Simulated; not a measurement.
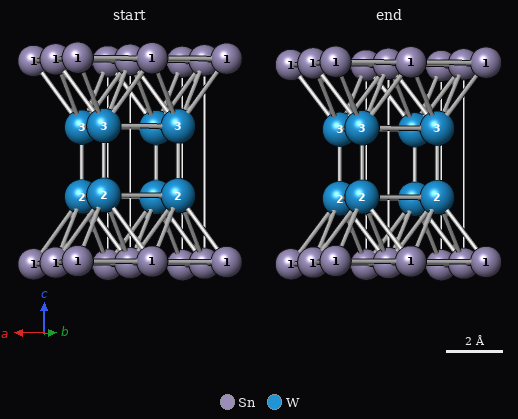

The structure of crystalline SnW$_{2}$ (a generated structure, set up in P4/mmm) before (left) and after (right) a relaxation, at one scale.

Style: ball-and-stick. Shown: the cell of the calculation, repeated 2 × 2 × 1 with one cell outlined, from a free direction.

Method: DFT PBE, scalar-relativistic, plane waves, PAW.

Input
```yaml
crystal:
  lattice:
    - [2.7969073463, 0.0, 0.0]
    - [0.0, 2.7969073463, 0.0]
    - [0.0, 0.0, 7.3257071374]
  atoms:
    - { symbol: Sn, position: [0.0, 0.0, 0.0] }
    - { symbol: W, position: [0.5, 0.5, 0.3292478174] }
    - { symbol: W, position: [0.5, 0.5, 0.6707521826] }
basis:
  ecutwfc: 420
kpoints:
  mp_grid: { grid: [16, 16, 6] }
hamiltonian:
  xc: pbe
scf:
  occupations: { method: gaussian, width: 0.1 }
output:
  forces: true
  stress: true
  eigenvalues: true
relax:
  adjacent_minimum: "off"
  f_tol: 0.01
  max_steps: 80
  cell: { stress_tol: 0.05 }
```

Launched with:
```bash
dft run input.yaml --threads 1 --pin off --max-ram 2560MiB --backend cpu --events-out ev --progress --plain --runs-dir out
```

Summarise the run.

The largest moves relative to the cell, 0.019 Å, are those of W2 and W3. W3 goes along +c. Sn stays in place. Cell: a = b 2.797 → 2.827 Å (+1.1 %), c 7.326 → 7.179 Å (−2.0 %). Volume +0.1 %. Among the contacts that change: Sn1–W2 3.119 → 3.081 Å, W2–W2 2.797 → 2.827 Å, Sn1–Sn1 2.797 → 2.827 Å, W2–W3 2.502 → 2.490 Å. The space group stays P4/mmm (No. 123). Over 4 accepted moves (5 points after the start) the energy falls by 16.8 meV per cell of the calculation. Largest force component: 0.044 eV/Å at the start, 0.0034 eV/Å at the end. Pressure: 0.86 GPa at the start and −0.02 GPa at the end. The SCF was repeated once at an unchanged geometry on a basis and grid sized afresh for the cell, which shifted the energy by 0.1 meV per cell of the calculation at most.

The PBE cell relaxation behind this (3 atoms in its input) took 86 s (wall time) on one thread of Arm Neoverse V1, with a peak memory of 0.5 GiB. The host was shared, and the program was a development build.
